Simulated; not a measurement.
## Molecular dynamics of AlN₂H₆F (part 1 of 3)

AlN₂H₆F, computed with RKS PBE-D4/6-31G*.

It belongs to a series of runs on one base structure; here: dynamics from the highest image of the converged band. Figures and captions count atoms from 1; the log counts them from 0 in places.

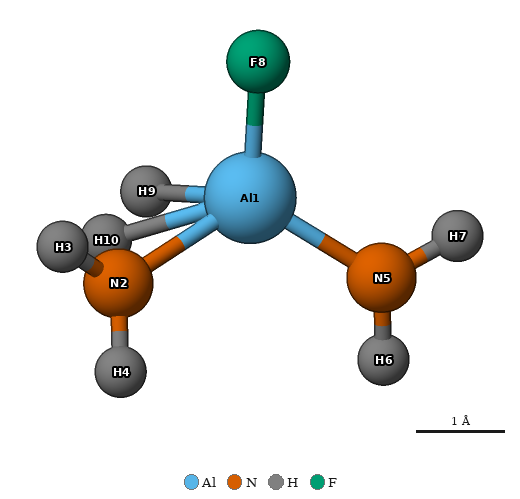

*The starting structure (ball-and-stick view, seen at a tilt; atoms are numbered from 1 in the order of the input). Sticks mark near contacts.*

Input file
```yaml
crystal:
  periodic: [false, false, false]
  atoms:
    - { symbol: Al, position_ang: [0.135804, -0.187714, 0.1047] }
    - { symbol: "N", position_ang: [0.118437, -0.325622, 2.008202] }
    - { symbol: H, position_ang: [-0.727052, -0.071235, 2.529374] }
    - { symbol: H, position_ang: [0.944669, -0.125238, 2.580919] }
    - { symbol: "N", position_ang: [1.667038, 0.339934, -0.66358] }
    - { symbol: H, position_ang: [2.592302, 0.068717, -0.331659] }
    - { symbol: H, position_ang: [1.711775, 0.537548, -1.663537] }
    - { symbol: F, position_ang: [-1.326445, 0.279643, -0.563492] }
    - { symbol: H, position_ang: [-0.010831, -2.014409, 0.424044] }
    - { symbol: H, position_ang: [0.035203, -1.573924, 1.34643] }
basis:
  gaussian: { orbitals: "6-31G*" }
hamiltonian:
  xc: pbe
  dispersion: d4
md:
  timestep: 0.5
  n_steps: 200
  ensemble: nve
  temperature: 300.0
  initial_velocities: maxwell_boltzmann
  seed: 3561
```

Run on 1 thread of Arm Neoverse V1, 24 GiB of memory available, shared host.

Run as:
```bash
dft run input.yaml --threads 1 --pin off --max-ram 2048MiB --backend cpu --events-out ev --progress --plain --runs-dir out
```

The program's output
```
Engine: dft, aarch64-unknown-linux-gnu
Functional definition: PBE
  parameter kappa = 0.804
  parameter beta = 0.06672455060314922
  exchange = pbe_x(kappa = kappa, mu = beta*pi^2/3)
  correlation = pbe_c(beta = beta)
968 factors; their error is unknown
mean field evaluation 1: about -12366.9869 eV, gradient 9.2e1 eV
mean field evaluation 2: about -12314.4181 eV, gradient 1.6e2 eV
mean field evaluation 4: about -12382.7014 eV, gradient 1.4e1 eV
mean field evaluation 8: about -12383.0641 eV, gradient 6.3e-2 eV
mean field evaluation 16: about -12383.0298 eV, gradient 6.8e-5 eV
mean field -12383.02976948 eV, -455.0679505095 hartree, gradient 6.8e-5 eV, S^2 0.000000; 0 other end points of the search recorded, 0 dependent functions left out
the calculation of the forces begins
reference -12383.02981682 eV, -455.0679522491 hartree; 21, 21 occupied and 55, 55 virtual orbitals, 968 factors
md step     0: t =     0.00 fs  T =   300.0 K  F+E_penalty+E_count = -12383.18351305 eV  E_kin = 0.310224 eV  conserved = -12382.87328905 eV  (25 SCF iters)
these checks for a lower state are left out or cut short: starts, cluster_reference, orbital_swaps, neighbouring_geometries, increment
968 factors; their error is unknown
mean field -12383.01671912 eV, -455.0674709174 hartree, gradient 6.7e-6 eV, S^2 0.000000; 0 other end points of the search recorded, 0 dependent functions left out
the calculation of the forces begins
reference -12383.01676643 eV, -455.0674726560 hartree; 21, 21 occupied and 55, 55 virtual orbitals, 968 factors
md step     1: t =     0.50 fs  T =   287.7 K  F+E_penalty+E_count = -12383.17065272 eV  E_kin = 0.297554 eV  conserved = -12382.87309838 eV  (29 SCF iters, 3 dispersion substeps)
[... from here on the SCF iterations and repeated set-up lines of each step are left out, up to the last step ...]
md step     2: t =     1.00 fs  T =   255.1 K  F+E_penalty+E_count = -12383.13606192 eV  E_kin = 0.263772 eV  conserved = -12382.87228991 eV  (28 SCF iters, 3 dispersion substeps)
md step     3: t =     1.50 fs  T =   214.2 K  F+E_penalty+E_count = -12383.09266086 eV  E_kin = 0.221467 eV  conserved = -12382.87119422 eV  (29 SCF iters, 3 dispersion substeps)
md step     4: t =     2.00 fs  T =   180.8 K  F+E_penalty+E_count = -12383.05739359 eV  E_kin = 0.186965 eV  conserved = -12382.87042859 eV  (29 SCF iters, 3 dispersion substeps)
md step     5: t =     2.50 fs  T =   165.9 K  F+E_penalty+E_count = -12383.04197920 eV  E_kin = 0.171527 eV  conserved = -12382.87045248 eV  (29 SCF iters, 3 dispersion substeps)
md step     6: t =     3.00 fs  T =   169.2 K  F+E_penalty+E_count = -12383.04616492 eV  E_kin = 0.175003 eV  conserved = -12382.87116196 eV  (31 SCF iters, 3 dispersion substeps)
md step     7: t =     3.50 fs  T =   181.0 K  F+E_penalty+E_count = -12383.05916028 eV  E_kin = 0.187145 eV  conserved = -12382.87201548 eV  (30 SCF iters, 3 dispersion substeps)
md step     8: t =     4.00 fs  T =   188.6 K  F+E_penalty+E_count = -12383.06753812 eV  E_kin = 0.195014 eV  conserved = -12382.87252416 eV  (30 SCF iters, 3 dispersion substeps)
md step     9: t =     4.50 fs  T =   183.9 K  F+E_penalty+E_count = -12383.06273801 eV  E_kin = 0.190204 eV  conserved = -12382.87253376 eV  (30 SCF iters, 3 dispersion substeps)
md step    10: t =     5.00 fs  T =   166.0 K  F+E_penalty+E_count = -12383.04382441 eV  E_kin = 0.171669 eV  conserved = -12382.87215546 eV  (29 SCF iters, 3 dispersion substeps)
md step    11: t =     5.50 fs  T =   139.8 K  F+E_penalty+E_count = -12383.01613063 eV  E_kin = 0.144545 eV  conserved = -12382.87158552 eV  (30 SCF iters, 3 dispersion substeps)
md step    12: t =     6.00 fs  T =   113.4 K  F+E_penalty+E_count = -12382.98830546 eV  E_kin = 0.117299 eV  conserved = -12382.87100684 eV  (30 SCF iters, 3 dispersion substeps)
md step    13: t =     6.50 fs  T =    95.5 K  F+E_penalty+E_count = -12382.96935097 eV  E_kin = 0.098778 eV  conserved = -12382.87057250 eV  (30 SCF iters, 3 dispersion substeps)
md step    14: t =     7.00 fs  T =    92.5 K  F+E_penalty+E_count = -12382.96607257 eV  E_kin = 0.095667 eV  conserved = -12382.87040536 eV  (31 SCF iters, 3 dispersion substeps)
md step    15: t =     7.50 fs  T =   106.9 K  F+E_penalty+E_count = -12382.98106824 eV  E_kin = 0.110492 eV  conserved = -12382.87057614 eV  (31 SCF iters, 3 dispersion substeps)
md step    16: t =     8.00 fs  T =   135.9 K  F+E_penalty+E_count = -12383.01162115 eV  E_kin = 0.140549 eV  conserved = -12382.87107206 eV  (26 SCF iters, 3 dispersion substeps)
md step    17: t =     8.50 fs  T =   172.3 K  F+E_penalty+E_count = -12383.04995640 eV  E_kin = 0.178172 eV  conserved = -12382.87178432 eV  (29 SCF iters, 3 dispersion substeps)
md step    18: t =     9.00 fs  T =   205.5 K  F+E_penalty+E_count = -12383.08505301 eV  E_kin = 0.212536 eV  conserved = -12382.87251654 eV  (29 SCF iters, 3 dispersion substeps)
md step    19: t =     9.50 fs  T =   225.2 K  F+E_penalty+E_count = -12383.10584162 eV  E_kin = 0.232832 eV  conserved = -12382.87300983 eV  (28 SCF iters, 3 dispersion substeps)
md step    20: t =    10.00 fs  T =   224.6 K  F+E_penalty+E_count = -12383.10530722 eV  E_kin = 0.232305 eV  conserved = -12382.87300196 eV  (28 SCF iters, 3 dispersion substeps)
md step    21: t =    10.50 fs  T =   205.1 K  F+E_penalty+E_count = -12383.08442012 eV  E_kin = 0.212051 eV  conserved = -12382.87236956 eV  (28 SCF iters, 3 dispersion substeps)
md step    22: t =    11.00 fs  T =   176.3 K  F+E_penalty+E_count = -12383.05365162 eV  E_kin = 0.182325 eV  conserved = -12382.87132661 eV  (29 SCF iters, 3 dispersion substeps)
md step    23: t =    11.50 fs  T =   153.6 K  F+E_penalty+E_count = -12383.02932702 eV  E_kin = 0.158875 eV  conserved = -12382.87045219 eV  (29 SCF iters, 3 dispersion substeps)
md step    24: t =    12.00 fs  T =   149.4 K  F+E_penalty+E_count = -12383.02483413 eV  E_kin = 0.154515 eV  conserved = -12382.87031944 eV  (29 SCF iters, 3 dispersion substeps)
md step    25: t =    12.50 fs  T =   165.6 K  F+E_penalty+E_count = -12383.04224391 eV  E_kin = 0.171261 eV  conserved = -12382.87098310 eV  (29 SCF iters, 3 dispersion substeps)
md step    26: t =    13.00 fs  T =   193.0 K  F+E_penalty+E_count = -12383.07151029 eV  E_kin = 0.199574 eV  conserved = -12382.87193628 eV  (28 SCF iters, 3 dispersion substeps)
md step    27: t =    13.50 fs  T =   217.8 K  F+E_penalty+E_count = -12383.09785472 eV  E_kin = 0.225267 eV  conserved = -12382.87258756 eV  (28 SCF iters, 3 dispersion substeps)
md step    28: t =    14.00 fs  T =   230.2 K  F+E_penalty+E_count = -12383.11069845 eV  E_kin = 0.238030 eV  conserved = -12382.87266889 eV  (28 SCF iters, 3 dispersion substeps)
md step    29: t =    14.50 fs  T =   228.1 K  F+E_penalty+E_count = -12383.10811616 eV  E_kin = 0.235868 eV  conserved = -12382.87224848 eV  (28 SCF iters, 3 dispersion substeps)
md step    30: t =    15.00 fs  T =   217.2 K  F+E_penalty+E_count = -12383.09618588 eV  E_kin = 0.224637 eV  conserved = -12382.87154908 eV  (29 SCF iters, 3 dispersion substeps)
md step    31: t =    15.50 fs  T =   207.8 K  F+E_penalty+E_count = -12383.08568255 eV  E_kin = 0.214866 eV  conserved = -12382.87081674 eV  (28 SCF iters, 3 dispersion substeps)
md step    32: t =    16.00 fs  T =   210.7 K  F+E_penalty+E_count = -12383.08816696 eV  E_kin = 0.217892 eV  conserved = -12382.87027471 eV  (28 SCF iters, 3 dispersion substeps)
md step    33: t =    16.50 fs  T =   234.3 K  F+E_penalty+E_count = -12383.11236669 eV  E_kin = 0.242270 eV  conserved = -12382.87009707 eV  (29 SCF iters, 3 dispersion substeps)
md step    34: t =    17.00 fs  T =   281.4 K  F+E_penalty+E_count = -12383.16138908 eV  E_kin = 0.291021 eV  conserved = -12382.87036790 eV  (28 SCF iters, 3 dispersion substeps)
md step    35: t =    17.50 fs  T =   348.5 K  F+E_penalty+E_count = -12383.23142125 eV  E_kin = 0.360374 eV  conserved = -12382.87104775 eV  (28 SCF iters, 3 dispersion substeps)
md step    36: t =    18.00 fs  T =   425.9 K  F+E_penalty+E_count = -12383.31241152 eV  E_kin = 0.440438 eV  conserved = -12382.87197320 eV  (29 SCF iters, 3 dispersion substeps)
md step    37: t =    18.50 fs  T =   500.8 K  F+E_penalty+E_count = -12383.39073165 eV  E_kin = 0.517854 eV  conserved = -12382.87287800 eV  (30 SCF iters, 3 dispersion substeps)
md step    38: t =    19.00 fs  T =   560.9 K  F+E_penalty+E_count = -12383.45343416 eV  E_kin = 0.580007 eV  conserved = -12382.87342731 eV  (30 SCF iters, 3 dispersion substeps)
md step    39: t =    19.50 fs  T =   599.7 K  F+E_penalty+E_count = -12383.49342631 eV  E_kin = 0.620118 eV  conserved = -12382.87330797 eV  (30 SCF iters, 3 dispersion substeps)
md step    40: t =    20.00 fs  T =   620.4 K  F+E_penalty+E_count = -12383.51400624 eV  E_kin = 0.641575 eV  conserved = -12382.87243134 eV  (30 SCF iters, 3 dispersion substeps)
md step    41: t =    20.50 fs  T =   636.8 K  F+E_penalty+E_count = -12383.52965976 eV  E_kin = 0.658481 eV  conserved = -12382.87117898 eV  (30 SCF iters, 3 dispersion substeps)
md step    42: t =    21.00 fs  T =   666.8 K  F+E_penalty+E_count = -12383.55984870 eV  E_kin = 0.689486 eV  conserved = -12382.87036271 eV  (29 SCF iters, 3 dispersion substeps)
md step    43: t =    21.50 fs  T =   721.6 K  F+E_penalty+E_count = -12383.61690654 eV  E_kin = 0.746240 eV  conserved = -12382.87066650 eV  (29 SCF iters, 3 dispersion substeps)
md step    44: t =    22.00 fs  T =   797.0 K  F+E_penalty+E_count = -12383.69621778 eV  E_kin = 0.824213 eV  conserved = -12382.87200516 eV  (29 SCF iters, 3 dispersion substeps)
md step    45: t =    22.50 fs  T =   874.2 K  F+E_penalty+E_count = -12383.77755548 eV  E_kin = 0.903985 eV  conserved = -12382.87357002 eV  (29 SCF iters, 3 dispersion substeps)
md step    46: t =    23.00 fs  T =   930.6 K  F+E_penalty+E_count = -12383.83688420 eV  E_kin = 0.962360 eV  conserved = -12382.87452428 eV  (29 SCF iters, 3 dispersion substeps)
md step    47: t =    23.50 fs  T =   951.9 K  F+E_penalty+E_count = -12383.85892597 eV  E_kin = 0.984382 eV  conserved = -12382.87454427 eV  (29 SCF iters, 3 dispersion substeps)
md step    48: t =    24.00 fs  T =   936.8 K  F+E_penalty+E_count = -12383.84253095 eV  E_kin = 0.968728 eV  conserved = -12382.87380293 eV  (29 SCF iters, 3 dispersion substeps)
md step    49: t =    24.50 fs  T =   895.3 K  F+E_penalty+E_count = -12383.79852998 eV  E_kin = 0.925843 eV  conserved = -12382.87268675 eV  (28 SCF iters, 3 dispersion substeps)
md step    50: t =    25.00 fs  T =   843.7 K  F+E_penalty+E_count = -12383.74397966 eV  E_kin = 0.872407 eV  conserved = -12382.87157290 eV  (29 SCF iters, 3 dispersion substeps)
md step    51: t =    25.50 fs  T =   798.3 K  F+E_penalty+E_count = -12383.69623836 eV  E_kin = 0.825503 eV  conserved = -12382.87073567 eV  (29 SCF iters, 3 dispersion substeps)
md step    52: t =    26.00 fs  T =   771.9 K  F+E_penalty+E_count = -12383.66850864 eV  E_kin = 0.798183 eV  conserved = -12382.87032537 eV  (28 SCF iters, 3 dispersion substeps)
md step    53: t =    26.50 fs  T =   770.7 K  F+E_penalty+E_count = -12383.66731401 eV  E_kin = 0.796936 eV  conserved = -12382.87037846 eV  (28 SCF iters, 3 dispersion substeps)
md step    54: t =    27.00 fs  T =   793.9 K  F+E_penalty+E_count = -12383.69181479 eV  E_kin = 0.820970 eV  conserved = -12382.87084458 eV  (29 SCF iters, 3 dispersion substeps)
md step    55: t =    27.50 fs  T =   834.5 K  F+E_penalty+E_count = -12383.73458287 eV  E_kin = 0.862969 eV  conserved = -12382.87161386 eV  (26 SCF iters, 3 dispersion substeps)
md step    56: t =    28.00 fs  T =   880.9 K  F+E_penalty+E_count = -12383.78343713 eV  E_kin = 0.910915 eV  conserved = -12382.87252256 eV  (28 SCF iters, 3 dispersion substeps)
md step    57: t =    28.50 fs  T =   919.5 K  F+E_penalty+E_count = -12383.82421374 eV  E_kin = 0.950877 eV  conserved = -12382.87333715 eV  (28 SCF iters, 3 dispersion substeps)
md step    58: t =    29.00 fs  T =   938.9 K  F+E_penalty+E_count = -12383.84461953 eV  E_kin = 0.970870 eV  conserved = -12382.87374908 eV  (29 SCF iters, 3 dispersion substeps)
md step    59: t =    29.50 fs  T =   933.8 K  F+E_penalty+E_count = -12383.83905292 eV  E_kin = 0.965596 eV  conserved = -12382.87345738 eV  (29 SCF iters, 3 dispersion substeps)
md step    60: t =    30.00 fs  T =   909.6 K  F+E_penalty+E_count = -12383.81295953 eV  E_kin = 0.940571 eV  conserved = -12382.87238834 eV  (29 SCF iters, 3 dispersion substeps)
md step    61: t =    30.50 fs  T =   882.4 K  F+E_penalty+E_count = -12383.78342366 eV  E_kin = 0.912481 eV  conserved = -12382.87094237 eV  (29 SCF iters, 3 dispersion substeps)
md step    62: t =    31.00 fs  T =   873.0 K  F+E_penalty+E_count = -12383.77268203 eV  E_kin = 0.902741 eV  conserved = -12382.86994148 eV  (29 SCF iters, 3 dispersion substeps)
md step    63: t =    31.50 fs  T =   895.2 K  F+E_penalty+E_count = -12383.79580489 eV  E_kin = 0.925720 eV  conserved = -12382.87008464 eV  (28 SCF iters, 3 dispersion substeps)
md step    64: t =    32.00 fs  T =   946.9 K  F+E_penalty+E_count = -12383.85054945 eV  E_kin = 0.979216 eV  conserved = -12382.87133321 eV  (28 SCF iters, 3 dispersion substeps)
md step    65: t =    32.50 fs  T =  1010.6 K  F+E_penalty+E_count = -12383.91795380 eV  E_kin = 1.045025 eV  conserved = -12382.87292928 eV  (28 SCF iters, 3 dispersion substeps)
md step    66: t =    33.00 fs  T =  1063.2 K  F+E_penalty+E_count = -12383.97341519 eV  E_kin = 1.099391 eV  conserved = -12382.87402389 eV  (28 SCF iters, 3 dispersion substeps)
md step    67: t =    33.50 fs  T =  1088.1 K  F+E_penalty+E_count = -12383.99943201 eV  E_kin = 1.125212 eV  conserved = -12382.87422044 eV  (28 SCF iters, 3 dispersion substeps)
md step    68: t =    34.00 fs  T =  1081.5 K  F+E_penalty+E_count = -12383.99200622 eV  E_kin = 1.118376 eV  conserved = -12382.87363004 eV  (28 SCF iters, 3 dispersion substeps)
md step    69: t =    34.50 fs  T =  1051.0 K  F+E_penalty+E_count = -12383.95943539 eV  E_kin = 1.086809 eV  conserved = -12382.87262672 eV  (28 SCF iters, 3 dispersion substeps)
md step    70: t =    35.00 fs  T =  1010.8 K  F+E_penalty+E_count = -12383.91682288 eV  E_kin = 1.045218 eV  conserved = -12382.87160460 eV  (29 SCF iters, 3 dispersion substeps)
md step    71: t =    35.50 fs  T =   975.9 K  F+E_penalty+E_count = -12383.87997966 eV  E_kin = 1.009131 eV  conserved = -12382.87084843 eV  (29 SCF iters, 3 dispersion substeps)
md step    72: t =    36.00 fs  T =   957.7 K  F+E_penalty+E_count = -12383.86085034 eV  E_kin = 0.990351 eV  conserved = -12382.87049940 eV  (29 SCF iters, 3 dispersion substeps)
md step    73: t =    36.50 fs  T =   961.8 K  F+E_penalty+E_count = -12383.86511540 eV  E_kin = 0.994535 eV  conserved = -12382.87058004 eV  (28 SCF iters, 3 dispersion substeps)
md step    74: t =    37.00 fs  T =   987.0 K  F+E_penalty+E_count = -12383.89167574 eV  E_kin = 1.020632 eV  conserved = -12382.87104334 eV  (28 SCF iters, 3 dispersion substeps)
md step    75: t =    37.50 fs  T =  1026.6 K  F+E_penalty+E_count = -12383.93334805 eV  E_kin = 1.061543 eV  conserved = -12382.87180484 eV  (29 SCF iters, 3 dispersion substeps)
md step    76: t =    38.00 fs  T =  1069.1 K  F+E_penalty+E_count = -12383.97830652 eV  E_kin = 1.105574 eV  conserved = -12382.87273234 eV  (28 SCF iters, 3 dispersion substeps)
md step    77: t =    38.50 fs  T =  1101.3 K  F+E_penalty+E_count = -12384.01239087 eV  E_kin = 1.138790 eV  conserved = -12382.87360053 eV  (28 SCF iters, 3 dispersion substeps)
md step    78: t =    39.00 fs  T =  1110.9 K  F+E_penalty+E_count = -12384.02285783 eV  E_kin = 1.148794 eV  conserved = -12382.87406431 eV  (29 SCF iters, 3 dispersion substeps)
md step    79: t =    39.50 fs  T =  1092.8 K  F+E_penalty+E_count = -12384.00375196 eV  E_kin = 1.129997 eV  conserved = -12382.87375473 eV  (30 SCF iters, 3 dispersion substeps)
md step    80: t =    40.00 fs  T =  1052.8 K  F+E_penalty+E_count = -12383.96119762 eV  E_kin = 1.088628 eV  conserved = -12382.87256982 eV  (29 SCF iters, 3 dispersion substeps)
md step    81: t =    40.50 fs  T =  1008.9 K  F+E_penalty+E_count = -12383.91425515 eV  E_kin = 1.043251 eV  conserved = -12382.87100392 eV  (30 SCF iters, 3 dispersion substeps)
md step    82: t =    41.00 fs  T =   983.4 K  F+E_penalty+E_count = -12383.88693886 eV  E_kin = 1.016879 eV  conserved = -12382.87005950 eV  (30 SCF iters, 3 dispersion substeps)
md step    83: t =    41.50 fs  T =   989.1 K  F+E_penalty+E_count = -12383.89333100 eV  E_kin = 1.022838 eV  conserved = -12382.87049256 eV  (30 SCF iters, 3 dispersion substeps)
md step    84: t =    42.00 fs  T =  1019.9 K  F+E_penalty+E_count = -12383.92675494 eV  E_kin = 1.054702 eV  conserved = -12382.87205264 eV  (30 SCF iters, 3 dispersion substeps)
md step    85: t =    42.50 fs  T =  1053.9 K  F+E_penalty+E_count = -12383.96351025 eV  E_kin = 1.089843 eV  conserved = -12382.87366728 eV  (29 SCF iters, 3 dispersion substeps)
md step    86: t =    43.00 fs  T =  1067.8 K  F+E_penalty+E_count = -12383.97855984 eV  E_kin = 1.104186 eV  conserved = -12382.87437344 eV  (30 SCF iters, 3 dispersion substeps)
```

Time and hardware: the PBE-D4/6-31G* dynamics run behind this (10 atoms in its input) took 8.2 min of wall time on one thread of Arm Neoverse V1. The machine was shared, so the time is rough. The program was a development build.
